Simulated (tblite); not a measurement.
## Geometry relaxation of Ge₂BH₅ClO₃ (part 1 of 2)

Ge₂BH₅ClO₃, multiplicity 2, computed with GFN2-xTB geometry optimisation, gas phase (tblite 0.8.0).

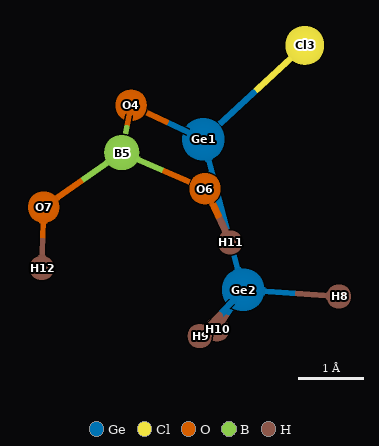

The starting structure (ball-and-stick view, seen at a tilt; atoms are numbered from 1 in the order of the input). Sticks mark near contacts. Bond lengths as drawn: B–O 1.48 to 1.51 Å, Cl–Ge 2.22 Å, Ge–Ge 2.41 Å, Ge–H 1.49 to 1.50 Å, Ge–O 1.88 Å and H–O 0.95 to 0.98 Å.

**Input file**
```
{"job": {"kind": "relax", "xc": "GFN2-xTB", "basis": "xTB"}, "charge": 0, "multiplicity": 2}
Ge     0.193814    -1.290408     0.723662
Ge    -0.626045     0.891187     1.320296
Cl     0.367749    -2.770904     2.373948
O      1.548708    -1.321208    -0.574966
B      2.452936    -0.172455    -0.906270
O      2.932074     0.630229     0.283395
O      2.095844     0.581406    -2.123169
H     -0.334094     1.131701     2.763171
H      0.067770     1.935358     0.491237
H     -2.113591     0.949859     1.101277
H      2.434162     1.328525     0.696727
H      2.000345     1.556577    -2.199970
```

The first line tells a small driver script what to run in tblite; the rest is the geometry in Å.

Run as:
```bash
OMP_NUM_THREADS=1 python <driver script> task.json out
```

**Log**
```
step      E/eV     max force
  0    -666.74442    4.521
  1    -667.41350    3.340
  2    -668.13401    2.086
  3    -668.26947    1.271
  4    -668.40478    1.079
  5    -668.50513    1.443
  6    -668.62153    1.254
  7    -668.72927    0.906
  8    -668.80597    0.675
  9    -668.84690    0.591
 10    -668.87719    0.463
 11    -668.89821    0.507
 12    -668.92447    0.583
 13    -668.95233    0.521
 14    -668.97848    0.623
 15    -669.01178    0.903
 16    -669.05029    0.882
 17    -669.11029    0.676
 18    -669.13281    0.377
 19    -669.12005    1.680
 20    -669.16570    0.437
 21    -669.18065    0.367
 22    -669.22384    1.251
 23    -669.25074    0.447
 24    -669.26934    0.354
 25    -669.28341    0.837
 26    -669.29435    0.194
 27    -669.29891    0.175
 28    -669.31131    0.280
 29    -669.31935    0.292
 30    -669.32903    0.223
 31    -669.33345    0.165
 32    -669.33806    0.197
 33    -669.34315    0.198
 34    -669.34911    0.323
 35    -669.35496    0.231
 36    -669.36069    0.193
 37    -669.36553    0.196
 38    -669.37217    0.249
 39    -669.38465    0.352
 40    -669.40060    0.401
 41    -669.41419    0.384
 42    -669.42209    0.739
 43    -669.43796    0.332
 44    -669.45104    0.274
 45    -669.46201    0.210
 46    -669.47315    0.198
 47    -669.48643    0.330
 48    -669.49653    0.367
 49    -669.50516    0.300
 50    -669.51216    0.208
 51    -669.52022    0.214
 52    -669.53078    0.300
 53    -669.54210    0.308
 54    -669.55333    0.407
 55    -669.56386    0.270
 56    -669.57351    0.639
 57    -669.58203    0.446
 58    -669.59215    0.354
 59    -669.60071    0.349
 60    -669.60649    0.236
 61    -669.61377    0.246
 62    -669.61884    0.239
 63    -669.62430    0.211
 64    -669.62985    0.244
 65    -669.63612    0.228
 66    -669.64319    0.265
 67    -669.64986    0.354
 68    -669.65256    0.325
 69    -669.65956    0.163
 70    -669.66189    0.094
 71    -669.66331    0.094
 72    -669.66441    0.094
 73    -669.66610    0.099
 74    -669.66821    0.103
 75    -669.67057    0.119
 76    -669.67291    0.127
 77    -669.67538    0.136
 78    -669.67744    0.105
 79    -669.67921    0.110
 80    -669.68050    0.106
 81    -669.68184    0.106
 82    -669.68285    0.098
 83    -669.68450    0.086
 84    -669.68629    0.084
 85    -669.68833    0.091
 86    -669.68990    0.069
 87    -669.69075    0.063
 88    -669.69113    0.058
 89    -669.69136    0.051
 90    -669.69167    0.052
 91    -669.69224    0.074
 92    -669.69319    0.094
 93    -669.69446    0.088
 94    -669.69557    0.067
 95    -669.69620    0.054
 96    -669.69657    0.054
 97    -669.69693    0.055
 98    -669.69756    0.058
 99    -669.69851    0.067
100    -669.69961    0.066
101    -669.70030    0.051
102    -669.70063    0.041
103    -669.70080    0.039
104    -669.70093    0.038
105    -669.70116    0.037
106    -669.70157    0.057
107    -669.70231    0.080
108    -669.70346    0.098
109    -669.70484    0.106
110    -669.70609    0.075
111    -669.70680    0.050
112    -669.70704    0.038
113    -669.70716    0.039
114    -669.70727    0.033
115    -669.70738    0.034
116    -669.70745    0.028
117    -669.70752    0.019
118    -669.70756    0.024
119    -669.70758    0.014
120    -669.70761    0.014
121    -669.70767    0.020
122    -669.70773    0.023
123    -669.70779    0.019
124    -669.70783    0.016
125    -669.70785    0.016
126    -669.70787    0.014
127    -669.70789    0.013
128    -669.70791    0.015
129    -669.70792    0.011
130    -669.70793    0.007
```

**Trajectory as extended XYZ (Å, eV, eV/Å), 27 frames, from step=0 to step=130**
```
12
Properties=species:S:1:pos:R:3:forces:R:3 step=0 energy=-666.74442
Ge    0.1938   -1.2904    0.7237    0.0080  -1.9920  -1.4070
Ge   -0.6260    0.8912    1.3203    0.2660   0.4770   0.2290
Cl    0.3677   -2.7709    2.3739    0.3070   0.3610  -0.0160
O     1.5487   -1.3212   -0.5750    2.5150   2.5540  -0.2680
B     2.4529   -0.1725   -0.9063   -3.8860   2.0530   1.0600
O     2.9321    0.6302    0.2834    0.0310  -2.0090  -1.8140
O     2.0958    0.5814   -2.1232    0.5550  -1.1720   1.7950
H    -0.3341    1.1317    2.7632   -0.1510   0.4060   0.2590
H     0.0678    1.9354    0.4912   -0.2180   0.3280   0.0670
H    -2.1136    0.9499    1.1013    0.0850   0.1550   0.0380
H     2.4342    1.3285    0.6967   -0.1920   0.0570  -0.5240
H     2.0003    1.5566   -2.2000    0.6800  -1.2170   0.5810
12
Properties=species:S:1:pos:R:3:forces:R:3 step=5 energy=-668.50513
Ge    0.1949   -1.5147    0.5154   -0.4680  -0.3870  -0.3340
Ge   -0.5882    0.8738    1.3328    0.1700  -0.3510  -0.0540
Cl    0.4258   -2.7204    2.3638    0.3280   0.1580  -0.1850
O     1.6437   -1.2233   -0.5265    0.0630   0.5880   0.1100
B     2.1866    0.0100   -0.7957    0.1000  -1.3890  -0.3800
O     2.9094    0.5716    0.2258   -0.0840   0.1150  -0.0280
O     2.0730    0.5083   -2.0566   -0.5180  -0.0060   0.5420
H    -0.3530    1.1975    2.8009   -0.0560   0.2050  -0.0790
H     0.0368    1.9983    0.5014   -0.1690   0.1250   0.1650
H    -2.0921    0.9816    1.1096    0.1280   0.1440   0.0480
H     2.4753    1.3094    0.6202    0.0840   0.7150   0.3160
H     2.1073    1.4578   -2.1417    0.4220   0.0820  -0.1190
12
Properties=species:S:1:pos:R:3:forces:R:3 step=10 energy=-668.87719
Ge    0.0683   -1.7770    0.3019    0.0280   0.1500   0.1080
Ge   -0.5330    0.8030    1.3299   -0.1370   0.2830   0.0010
Cl    0.5576   -2.6327    2.2786    0.1300   0.0720  -0.2950
O     1.6072   -1.2234   -0.4272   -0.1030  -0.2360  -0.0120
B     2.1563   -0.0409   -0.7557   -0.2440   0.2050   0.3360
O     2.8550    0.6157    0.2320    0.1120  -0.0790   0.2920
O     1.9123    0.5129   -1.9684   -0.0550  -0.0120  -0.0390
H    -0.3727    1.2839    2.7963    0.0930  -0.1240  -0.1170
H    -0.0241    2.0562    0.5558    0.0570  -0.1590   0.0490
H    -2.0448    1.0304    1.1265   -0.0520  -0.1230  -0.0150
H     2.5515    1.4403    0.6019    0.0910   0.1200  -0.3000
H     2.2859    1.3814   -2.1223    0.0810  -0.0970  -0.0060
12
Properties=species:S:1:pos:R:3:forces:R:3 step=15 energy=-669.01178
Ge    0.0155   -1.7828    0.2705   -0.1660   0.2900  -0.0770
Ge   -0.5711    0.8489    1.3249    0.1640  -0.3910  -0.1260
Cl    0.6678   -2.5861    2.1438    0.1220  -0.1870   0.1940
O     1.5799   -1.2539   -0.4058   -0.0350   0.1680   0.0680
B     2.0664   -0.0297   -0.6497    0.6440   0.0400  -0.1300
O     2.8207    0.5959    0.3443   -0.8780   0.1640  -0.1360
O     1.8479    0.5288   -1.8822   -0.1500  -0.2470   0.4170
H    -0.3382    1.2645    2.7639    0.0180  -0.0110   0.1760
H    -0.0097    2.0396    0.5739    0.0350   0.1740  -0.1590
H    -2.0666    0.9994    1.1251   -0.2260   0.0620  -0.0050
H     2.6385    1.5358    0.4591    0.3730  -0.2820  -0.2460
H     2.3686    1.2895   -2.1185    0.0990   0.2190   0.0240
12
Properties=species:S:1:pos:R:3:forces:R:3 step=20 energy=-669.16570
Ge   -0.0178   -1.6444    0.3208    0.1100  -0.0380   0.0990
Ge   -0.5832    0.8316    1.2980    0.0300   0.0180  -0.0100
Cl    0.7230   -2.6181    2.1048   -0.0630  -0.0780   0.0000
O     1.5679   -1.2603   -0.4076    0.0790  -0.0730   0.0640
B     2.1068   -0.0511   -0.6244   -0.4240  -0.0920  -0.0510
O     2.6881    0.5986    0.4245   -0.1740   0.1030   0.2100
O     1.8475    0.5324   -1.8237    0.1440   0.0380  -0.3100
H    -0.3086    1.2169    2.7623   -0.0660  -0.0560  -0.0970
H     0.0145    2.0341    0.5444   -0.1710  -0.0470   0.0050
H    -2.1220    0.9775    1.1212    0.2530   0.0850   0.0520
H     2.7390    1.5492    0.3402    0.2930   0.0610  -0.0820
H     2.3646    1.2834   -2.1111   -0.0100   0.0780   0.1190
12
Properties=species:S:1:pos:R:3:forces:R:3 step=25 energy=-669.28341
Ge    0.0057   -1.6034    0.3987    0.0530  -0.2530  -0.0240
Ge   -0.5450    0.8097    1.2775   -0.0190   0.2440   0.0260
Cl    0.7047   -2.6935    2.1237   -0.0060  -0.0210  -0.0130
O     1.5968   -1.2776   -0.3876   -0.2350   0.0650  -0.1360
B     2.0314   -0.0377   -0.6454    0.0700  -0.0310   0.0580
O     2.4676    0.6716    0.4513    0.2690   0.7570  -0.2350
O     1.9262    0.4994   -1.8925    0.3130   0.1750   0.0630
H    -0.3270    1.1689    2.7383    0.1180  -0.0060   0.0400
H    -0.0541    2.0296    0.5132    0.0520   0.0430  -0.0110
H    -2.0543    1.0136    1.1421   -0.0800  -0.1020  -0.0140
H     2.9196    1.5155    0.2712   -0.3430  -0.5730   0.1810
H     2.3480    1.3538   -2.0411   -0.1930  -0.2970   0.0640
12
Properties=species:S:1:pos:R:3:forces:R:3 step=30 energy=-669.32903
Ge    0.0082   -1.6748    0.3965   -0.2200   0.0370   0.0170
Ge   -0.5330    0.8472    1.2779   -0.0060  -0.1200  -0.0100
Cl    0.7013   -2.7300    2.1467    0.0980  -0.0310   0.0040
O     1.5461   -1.2557   -0.4195    0.0840   0.0260   0.1100
B     2.0311   -0.0322   -0.6455   -0.0630  -0.0100  -0.0610
O     2.4049    0.7303    0.4424   -0.0220   0.0170   0.0520
O     2.0107    0.4643   -1.9086    0.1300   0.0030  -0.0310
H    -0.2956    1.1671    2.7504    0.0810   0.0490  -0.0440
H    -0.0577    2.0617    0.5001    0.0200   0.1070   0.0220
H    -2.0565    0.9980    1.1456   -0.0200  -0.0410   0.0240
H     2.9341    1.5146    0.2771   -0.1540  -0.1140   0.0060
H     2.3261    1.3594   -2.0137    0.0700   0.0770  -0.0890
12
Properties=species:S:1:pos:R:3:forces:R:3 step=35 energy=-669.35496
Ge   -0.0482   -1.7098    0.4109    0.2200   0.0690   0.0210
Ge   -0.5217    0.8522    1.2666    0.0640   0.1100  -0.0490
Cl    0.7397   -2.7593    2.1357   -0.0160   0.0340  -0.0910
O     1.5134   -1.2401   -0.3969   -0.1510   0.0370  -0.0840
B     2.0103   -0.0281   -0.6469   -0.0110  -0.0020   0.0330
O     2.3144    0.7648    0.4525   -0.0450  -0.0150  -0.1300
O     2.1192    0.4478   -1.9192    0.0120   0.0090   0.0730
H    -0.2375    1.1778    2.7339    0.0310   0.0020  -0.0470
H    -0.0628    2.1091    0.5081   -0.1100  -0.0750   0.0730
H    -2.0633    0.9678    1.1599    0.0560  -0.0070   0.0490
H     2.9102    1.4927    0.2678   -0.1220   0.0380   0.1140
H     2.3460    1.3749   -2.0231    0.0720  -0.2010   0.0390
12
Properties=species:S:1:pos:R:3:forces:R:3 step=40 energy=-669.40060
Ge   -0.0803   -1.7586    0.4182   -0.2640   0.0850   0.0790
Ge   -0.4766    0.8959    1.2398   -0.1100  -0.1850   0.1350
Cl    0.8285   -2.7949    2.0762    0.0660  -0.0260   0.0470
O     1.3787   -1.1881   -0.4314    0.2810  -0.1450  -0.2460
B     1.9682   -0.0247   -0.6517   -0.0400   0.0200  -0.0680
O     2.1186    0.8259    0.4366   -0.0490  -0.1020   0.0590
O     2.3133    0.3698   -1.9058   -0.1000  -0.3500   0.0230
H    -0.1018    1.2142    2.6791    0.0070  -0.0460   0.0930
H    -0.1342    2.1969    0.5557   -0.0740   0.2300  -0.2020
H    -2.0350    0.9075    1.2227    0.0500   0.0500   0.0880
H     2.7815    1.5053    0.3322   -0.0120   0.1760   0.0490
H     2.4590    1.3006   -2.0221    0.2440   0.2940  -0.0580
12
Properties=species:S:1:pos:R:3:forces:R:3 step=45 energy=-669.46201
Ge   -0.1134   -1.6767    0.4625    0.0960  -0.0900  -0.0590
Ge   -0.4704    0.9013    1.2377    0.0310   0.1770   0.0630
Cl    0.8934   -2.7938    2.0161   -0.0310   0.0420   0.0260
O     1.3566   -1.2142   -0.5030    0.0110   0.0420   0.0350
B     1.9433   -0.0375   -0.6661    0.0450  -0.0560  -0.1310
O     2.0222    0.8200    0.4378   -0.0200  -0.1640  -0.0950
O     2.3760    0.3236   -1.9003    0.0260   0.1740   0.0280
H    -0.0253    1.2174    2.6518    0.0190  -0.0610   0.1390
H    -0.2156    2.2468    0.5622   -0.0700   0.0040  -0.1260
H    -2.0095    0.8852    1.2943   -0.1680   0.0240   0.1240
H     2.6589    1.5347    0.3991   -0.0700   0.0040  -0.0670
H     2.6034    1.2431   -2.0427    0.1300  -0.0970   0.0620
12
Properties=species:S:1:pos:R:3:forces:R:3 step=50 energy=-669.51216
Ge   -0.1190   -1.7062    0.4360    0.0290   0.0540  -0.0250
Ge   -0.4685    0.9610    1.2664   -0.1750  -0.1130  -0.0100
Cl    0.9437   -2.7703    1.9868   -0.0130   0.0300   0.0340
O     1.3239   -1.2179   -0.5649   -0.0460  -0.0540  -0.0990
B     1.9306   -0.0531   -0.7136    0.0520  -0.0220   0.1150
O     1.9397    0.7847    0.4097    0.0230   0.0960   0.0030
O     2.4518    0.2980   -1.9082    0.0800   0.0820  -0.0750
H     0.0518    1.2256    2.6851   -0.0370   0.0630  -0.1020
H    -0.3138    2.3127    0.5326   -0.0150  -0.1050   0.1090
H    -2.0315    0.8800    1.4099    0.0590   0.0820   0.1320
H     2.5103    1.5556    0.4399   -0.0140  -0.0880  -0.1850
H     2.8008    1.1798   -2.0303    0.0560  -0.0250   0.1020
12
Properties=species:S:1:pos:R:3:forces:R:3 step=55 energy=-669.56386
Ge   -0.1010   -1.6626    0.4082   -0.1010  -0.0800   0.0820
Ge   -0.5411    0.9593    1.2955    0.0580  -0.1210   0.0450
Cl    0.9934   -2.7188    1.9571   -0.0440   0.0840  -0.0360
O     1.3029   -1.2362   -0.6678    0.0150   0.0470  -0.0170
B     1.9356   -0.0753   -0.7377   -0.0860   0.0230  -0.2550
O     1.8631    0.7559    0.3834    0.1570   0.0300  -0.1660
O     2.5189    0.3044   -1.9033    0.2110   0.0070   0.1620
H     0.0890    1.2432    2.6541    0.0420   0.0280  -0.0400
H    -0.4357    2.2920    0.5492    0.0430  -0.0160  -0.0090
H    -2.0463    0.9336    1.6138   -0.2040  -0.0260   0.0870
H     2.3910    1.5521    0.3396    0.0510   0.1150   0.0470
H     3.0498    1.1022   -1.9427   -0.1410  -0.0900   0.1000
```

Time and hardware: the GFN2-xTB geometry optimisation behind this (12 atoms in its input) took 4.3 s of wall time on one thread of Arm Neoverse V1. The host was shared, so the time is rough.
